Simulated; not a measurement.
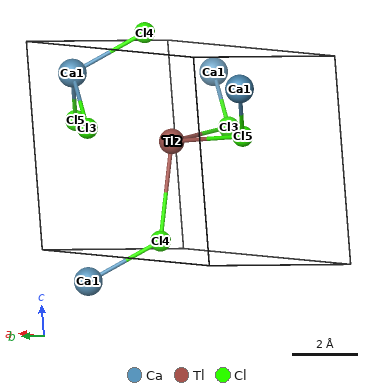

Solid CaTlCl₃ (built on the KIO3 type), before the relaxation. Style: ball-and-stick. Shown: the cell of the calculation, from a free direction.

Case: KIO3 type (R3m, No. 160).

Level of theory: DFT PBE, scalar-relativistic, plane waves, PAW.

Input file:
```yaml
crystal:
  lattice:
    - [4.3370368009, 2.5039893645, 4.061384935]
    - [-4.3370368009, 2.5039893645, 4.061384935]
    - [0.0, -5.0079787289, 4.061384935]
  atoms:
    - { symbol: Ca, position: [0.8580109529, 0.8580109529, 0.8580109529] }
    - { symbol: Tl, position: [0.551699448, 0.551699448, 0.551699448] }
    - { symbol: Cl, position: [0.6129955967, 0.0691984057, 0.6129955967] }
    - { symbol: Cl, position: [0.6129955967, 0.6129955967, 0.0691984057] }
    - { symbol: Cl, position: [0.0691984057, 0.6129955967, 0.6129955967] }
basis:
  ecutwfc: 420
kpoints:
  mp_grid: { grid: [6, 6, 6] }
hamiltonian:
  xc: pbe
scf:
  occupations: { method: gaussian, width: 0.02 }
output:
  forces: true
  stress: true
  eigenvalues: true
relax:
  adjacent_minimum: "off"
  f_tol: 0.01
  max_steps: 80
  cell: { stress_tol: 0.05 }
```

Command:
```bash
dft run input.yaml --threads 1 --pin off --max-ram 2560MiB --backend cpu --events-out ev --progress --plain --runs-dir out
```

What does the optimiser find from here?

Answer. Over 4 accepted moves (5 points after the start) the energy falls by 0.7 meV per cell of the calculation. The largest force component goes from 0.018 to 0.0052 eV/Å. The pressure goes from −0.01 to 0.01 GPa. The SCF was repeated once at an unchanged geometry on a basis and grid sized afresh for the cell, which shifted the energy by less than 0.05 meV per cell of the calculation at most. The largest moves relative to the cell, 0.014 Å, are those of Cl3, Cl4 and Cl5. Cl5 goes along [2 −1 −1]. By element the largest moves are Cl 0.014 Å, Tl 0.010 Å, Ca 0.009 Å. The drawn cell changes as follows: a = b = c 6.448 → 6.453 Å (+0.1 %), α 84.5° → 83.7°, β 84.5° → 83.7°, γ 84.5° → 83.7°; the volume changes by −0.2 %. Some distances before and after: Tl2–Cl3 3.091 → 3.076 Å. The space group stays R3m (No. 160).

Step by step:

```json
{"step": "0", "E − E(0), meV/atom": "0.00", "largest force component, eV/Å": "0.0178", "pressure, GPa": "-0.01", "volume, Å³/atom": "52.927", "note": ""}
{"step": "1", "E − E(0), meV/atom": "-0.05", "largest force component, eV/Å": "0.0081", "pressure, GPa": "0.00", "volume, Å³/atom": "52.868", "note": ""}
{"step": "2", "E − E(0), meV/atom": "-0.09", "largest force component, eV/Å": "0.0052", "pressure, GPa": "0.01", "volume, Å³/atom": "52.779", "note": ""}
{"step": "3", "E − E(0), meV/atom": "-0.12", "largest force component, eV/Å": "0.0068", "pressure, GPa": "0.01", "volume, Å³/atom": "52.771", "note": ""}
{"step": "4", "E − E(0), meV/atom": "-0.15", "largest force component, eV/Å": "0.0052", "pressure, GPa": "0.01", "volume, Å³/atom": "52.838", "note": ""}
{"step": "5", "E − E(0), meV/atom": "-0.14", "largest force component, eV/Å": "0.0052", "pressure, GPa": "0.01", "volume, Å³/atom": "52.838", "note": "same geometry, new basis"}
```

The structure at the end:

```
Ca Tl Cl
1.0
     4.30691    2.48660    4.11144
    -4.30691    2.48660    4.11144
     0.00000   -4.97319    4.11144
Ca Tl Cl
1 1 3
Direct
  0.85726 0.85726 0.85726
  0.55255 0.55255 0.55255
  0.61206 0.07098 0.61206
  0.61206 0.61206 0.07098
  0.07098 0.61206 0.61206
```

The end point in the same view:

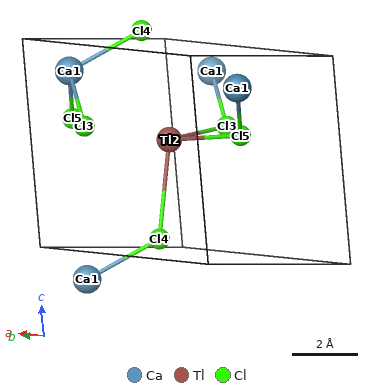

Limits of the set-up: layers or molecules are held without a dispersion correction, so their spacing is unreliable.

The PBE cell relaxation behind this (5 atoms in its input) needed 1.8 min of wall time on one thread of Arm Neoverse V2, with a peak memory of 0.52 GiB. The host was shared, and the program was a development build.
